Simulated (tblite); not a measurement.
# GaH2ClF− (SMILES [F][GaH2-][Cl]) at GFN2-xTB

What is the energy change on altering one bond length of GaH2ClF− at GFN2-xTB? The job is set up through a Python script.

Program for the calculation: tblite 0.8.0.

8 further runs of the same task are left out: 8 set aside as unsound or not needed.

## 1. The molecule

The species is GaH2ClF− (5 atoms), meant as a singlet with charge -1. SMILES: `[F][GaH2-][Cl]`. Geometry: a GFN2-xTB relaxation, a rough one for these elements and not checked as a minimum.

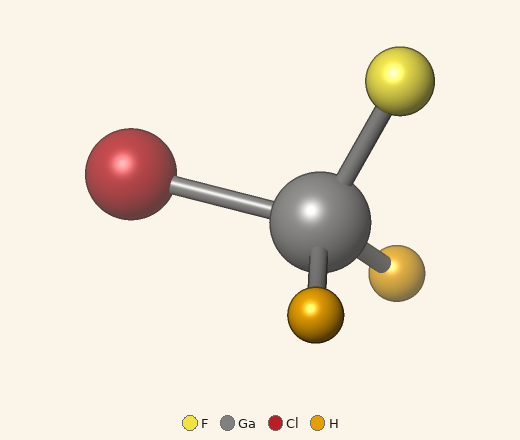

The structure, seen from a chosen angle (fluorine yellow, gallium grey, chlorine red, hydrogen amber).

## 2. Energy and gradient at GFN2-xTB

input.xyz

```xyz
5
start geometry
F     -1.198110     0.179830     1.276450
Ga    -0.046750     0.063610    -0.096560
Cl     1.636830    -1.117600     0.501170
H     -0.809150    -0.649500    -1.262850
H      0.417180     1.523660    -0.418210
```

xtb_job.py

```python
# GFN2-xTB energy and gradient
import json
import numpy as np
from tblite.interface import Calculator
from tblite.interface import symbols_to_numbers

symbols = list(map(str, np.loadtxt("input.xyz", skiprows=2, usecols=0, dtype=str, ndmin=1)))
numbers = np.array(symbols_to_numbers(symbols))
positions = np.loadtxt("input.xyz", skiprows=2, usecols=(1, 2, 3), ndmin=2) / 0.529177210903

calc = Calculator("GFN2-xTB", numbers, positions, charge=-1, uhf=0)
calc.set("accuracy", 0.1)
calc.add("spin-polarization", 1.0)
res = calc.singlepoint()

print(f"total energy: {res.get('energy'):.8f} Eh")
eps = np.atleast_2d(res.get("orbital-energies")) * 27.211386
occ = np.atleast_2d(res.get("orbital-occupations"))
filled = occ.sum(axis=0) if eps.shape[0] == 1 else occ[0]
homo = np.nonzero(filled > 0.5)[0].max()
print("  MO   occupation   energy/eV")
for i in range(max(0, homo - 4), min(eps.shape[1], homo + 5)):
    print(f"{i + 1:4d} {filled[i]:10.4f} {eps[0, i]:12.4f}")
mu = res.get("dipole") * 2.541746
print(f"Dipole moment: {np.linalg.norm(mu):.4f} D, components " + " ".join(f"{c:.4f}" for c in mu))
q = res.get("charges")
g = res.get("gradient")
print("atom     charge      dE/dx        dE/dy        dE/dz   (Eh/bohr)")
for i, s in enumerate(symbols):
    print(f"{s:<2}{i + 1:<3} {q[i]:9.4f} {g[i, 0]:12.7f} {g[i, 1]:12.7f} {g[i, 2]:12.7f}")
print(f"gradient norm {np.linalg.norm(g):.6f} Eh/bohr")
out = {k: np.asarray(res.get(k)).tolist() for k in ("energy", "gradient", "charges", "dipole", "orbital-energies", "orbital-occupations")}
out.update(symbols=symbols, positions=(positions * 0.529177210903).tolist())
json.dump(out, open("results.json", "w"))
```

On the command line:

```bash
$ python xtb_job.py
```

Log:

```text
------------------------------------------------------------
  cycle        total energy    energy error   density error
------------------------------------------------------------
      1     -11.71853688944  -1.1730968E+01   2.3774659E-01
      2     -11.87897555519  -1.6043867E-01   8.2643191E-02
      3     -11.89572282246  -1.6747267E-02   4.6877830E-02
      4     -11.89247707253   3.2457499E-03   2.5291903E-02
      5     -11.89726718789  -4.7901154E-03   1.1513692E-02
      6     -11.89736334007  -9.6152174E-05   1.1966398E-02
      7     -11.89739402738  -3.0687315E-05   3.7286175E-03
      8     -11.89743005600  -3.6028616E-05   3.9722561E-03
      9     -11.89743525440  -5.1984021E-06   1.7525744E-03
     10     -11.89743880172  -3.5473140E-06   2.4753284E-04
     11     -11.89743936003  -5.5831167E-07   7.8995015E-05
     12     -11.89743936007  -4.1033843E-11   4.9214422E-05
     13     -11.89743934995   1.0114874E-08   8.9967793E-05
     14     -11.89743937854  -2.8583399E-08   2.1309496E-05
     15     -11.89743938008  -1.5478925E-09   4.4441050E-06
     16     -11.89743938009  -7.2990503E-12   2.6789258E-07
------------------------------------------------------------

 total:                                   0.008 sec
total energy: -11.89743938 Eh
  MO   occupation   energy/eV
   6     1.0000      -7.7109
   7     1.0000      -7.2501
   8     1.0000      -7.0855
   9     1.0000      -6.9892
  10     1.0000      -6.5774
  11     0.0000       2.2864
  12     0.0000       2.5852
  13     0.0000       3.8639
  14     0.0000       3.8759
Dipole moment: 2.3905 D, components -0.9469 1.2365 -1.8135
atom     charge      dE/dx        dE/dy        dE/dz   (Eh/bohr)
F 1     -0.3252    0.0000926   -0.0000080   -0.0000964
Ga2     -0.1264   -0.0001875    0.0000230    0.0000884
Cl3     -0.2911    0.0000822   -0.0000430    0.0000333
H 4     -0.1286   -0.0000033    0.0000084   -0.0000159
H 5     -0.1287    0.0000161    0.0000197   -0.0000094
gradient norm 0.000269 Eh/bohr
```

Wall time 0.21 s (1 thread of Intel Xeon at 2.70GHz, shared host).

## 3. The distorted shape, same level

calc.py

```python
import json
import numpy as np
from tblite.interface import Calculator

symbols = ["F", "Ga", "Cl", "H", "H"]
numbers = np.array([9, 31, 17, 1, 1])
positions = np.array([  # bohr
    [-2.916800, 0.405715, 3.190495],
    [-0.088345, 0.120205, -0.182472],
    [3.093160, -2.111958, 0.947074],
    [-1.529072, -1.227377, -2.386441],
    [0.788356, 2.879300, -0.790302],
])

xtb = Calculator("GFN2-xTB", numbers, positions, charge=-1, uhf=0)
xtb.set("verbosity", 0)
xtb.set("accuracy", 0.1)
xtb.add("spin-polarization", 1.0)
result = xtb.singlepoint()

print(f"Energy: {result.get('energy'):.8f} Eh")
eps = np.atleast_2d(result.get("orbital-energies")) * 27.211386
occ = np.atleast_2d(result.get("orbital-occupations"))
filled = occ.sum(axis=0) if eps.shape[0] == 1 else occ[0]
homo = np.nonzero(filled > 0.5)[0].max()
print(f"HOMO {eps[0, homo]:.4f} eV")
if homo + 1 < eps.shape[1]:
    print(f"LUMO {eps[0, homo + 1]:.4f} eV, gap {eps[0, homo + 1] - eps[0, homo]:.4f} eV")
mu = result.get("dipole") * 2.541746
print(f"Dipole moment: {np.linalg.norm(mu):.4f} D, components " + " ".join(f"{c:.4f}" for c in mu))
q = result.get("charges")
g = result.get("gradient")
print("atom     charge      dE/dx        dE/dy        dE/dz   (Eh/bohr)")
for i, s in enumerate(symbols):
    print(f"{s:<2}{i + 1:<3} {q[i]:9.4f} {g[i, 0]:12.7f} {g[i, 1]:12.7f} {g[i, 2]:12.7f}")
print(f"gradient norm {np.linalg.norm(g):.6f} Eh/bohr")
out = {k: np.asarray(result.get(k)).tolist() for k in ("energy", "gradient", "charges", "dipole", "orbital-energies", "orbital-occupations")}
out.update(symbols=symbols, positions=(positions * 0.529177210903).tolist())
json.dump(out, open("results.json", "w"))
```

On the command line:

```bash
$ python calc.py
```

Log:

```text
Energy: -11.86957062 Eh
HOMO -6.3502 eV
LUMO -0.3269 eV, gap 6.0232 eV
Dipole moment: 4.2774 D, components 0.9767 1.0157 -4.0386
atom     charge      dE/dx        dE/dy        dE/dz   (Eh/bohr)
F 1     -0.4807   -0.0270722    0.0024893    0.0329202
Ga2     -0.0258    0.0201771    0.0002419   -0.0300484
Cl3     -0.2693    0.0031449   -0.0016765   -0.0002083
H 4     -0.1121    0.0026310    0.0008231   -0.0008072
H 5     -0.1122    0.0011192   -0.0018778   -0.0018563
gradient norm 0.056233 Eh/bohr
```

Wall time 0.16 s (1 thread of Intel Xeon at 2.70GHz, shared host).

## 4. What came out

Level: GFN2-xTB.

```
                                                          quantity         value
                                         first shape: total energy  -11.89744 Eh
                                          first shape: HOMO energy      -6.58 eV
                                          first shape: LUMO energy       2.29 eV
                                        first shape: HOMO–LUMO gap       8.86 eV
                             first shape: largest force on an atom    0.011 eV/Å
                                     distorted shape: total energy  -11.86957 Eh
                                      distorted shape: HOMO energy      -6.35 eV
                                      distorted shape: LUMO energy      -0.33 eV
                                    distorted shape: HOMO–LUMO gap       6.02 eV
                         distorted shape: largest force on an atom    2.195 eV/Å
energy change with the F1–Ga2 bond stretched from 1.796 to 2.334 Å      0.758 eV
```

What this shows: With the F1–Ga2 bond stretched from 1.796 to 2.334 Å the energy rises by 0.76 eV (73.2 kJ/mol). Mulliken charges (first shape) run from -0.33 on F1 to -0.13 on Ga2. Mulliken charges (distorted shape) run from -0.48 on F1 to -0.03 on Ga2.
